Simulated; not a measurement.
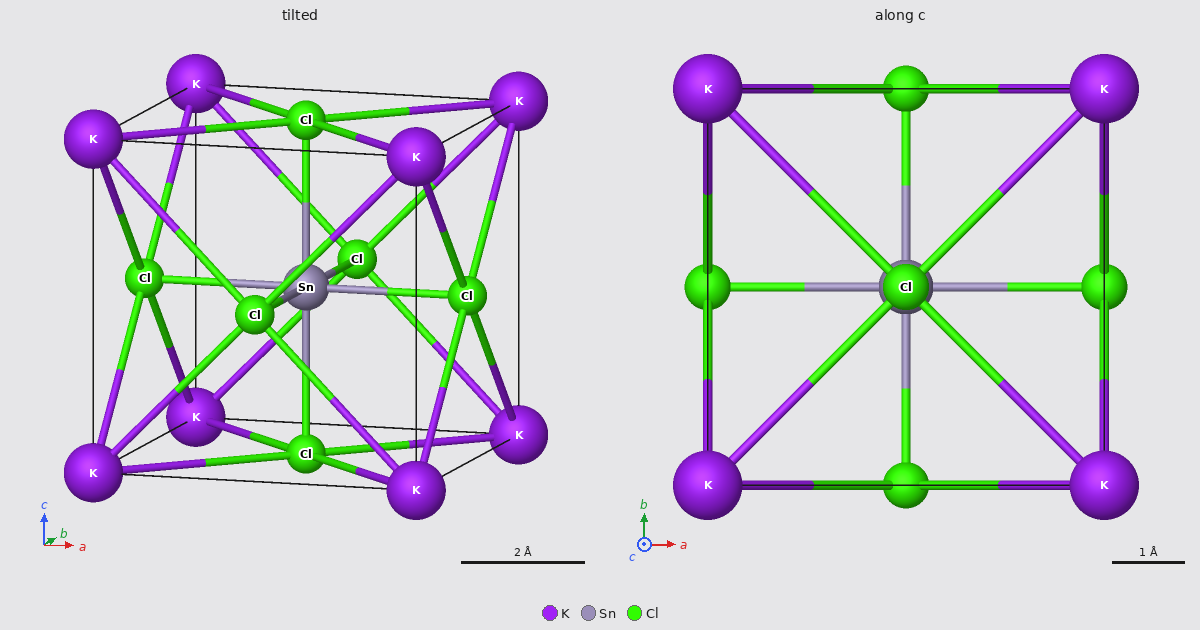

We look at a ball-and-stick model of the crystal slightly off an axis and along the c axis. The edges of the conventional unit cell are marked.

KSnCl3, cubic perovskite, space group Pm-3m (No. 221), a = 5.540 Å, b = 5.540 Å, c = 5.540 Å, α = 90.00°, β = 90.00°, γ = 90.00°. Origin of the cell: a structure type filled with these elements by a generator (whether the compound takes this form wasn't checked). Earlier steps of the study may have refined or changed the cell and positions. A calculation with the program used it as input.

This one geometry was computed with an electronic-structure code (DFT, plane waves, PAW) at three levels of theory: HSE06, PBE and r2SCAN. It was relaxed beforehand with r2SCAN.

How does the band gap change with the level of theory?

Answer. PBE: a gap of 0.79 eV, direct; r2SCAN: a gap of 0.96 eV, direct; HSE06: a gap of 1.29 eV, direct.

Collect the results in a table.

Answer.
| level | cutoff (eV) | k-mesh of the run's cell | gap (eV) | pressure (GPa) |
| --- | --- | --- | --- | --- |
| HSE06 | 420 | 4×4×4 | 1.29 | 0.4 |
| PBE | 420 | 6×6×6 | 0.79 | 0.6 |
| r2SCAN | 500 | 6×6×6 | 0.96 | -0.1 |

Gaps are taken on the k-mesh, the band path or extra points of each run.

Wall times with 5 atoms in the input: PBE single point, 3.6 s; r2SCAN single point, 9.7 s; HSE06 single point, 1.7 min. They ran on 2 threads (processor not recorded). Each time covers all that its run computed. The program was a development build.
